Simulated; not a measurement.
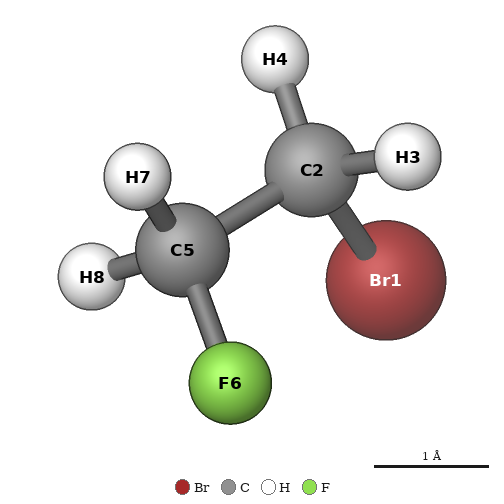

The atoms are numbered. The computed structure is the end point of a PBE0-D4/def2-TZVP optimisation.

Question: Describe the coordination of atom 5.

Answer: C5 has 4 neighbours (C2 at 1.50, F6 at 1.38, H7 at 1.10, H8 at 1.09 Å); the arrangement is tetrahedral.

Question: Describe the coordination of atom 2.

Answer: C2 has 4 neighbours (Br1 at 1.94, H3 at 1.09, H4 at 1.09, C5 at 1.50 Å); the arrangement is tetrahedral.

Question: What is the dihedral angle Br1–C2–C5–F6?

Answer: 68° in size, that is gauche.

Timing: the PBE0-D4/def2-TZVP run behind this (8 atoms in its input) took 32 s on 4 threads of Arm Neoverse V1. The host was shared, and the program was a development build.
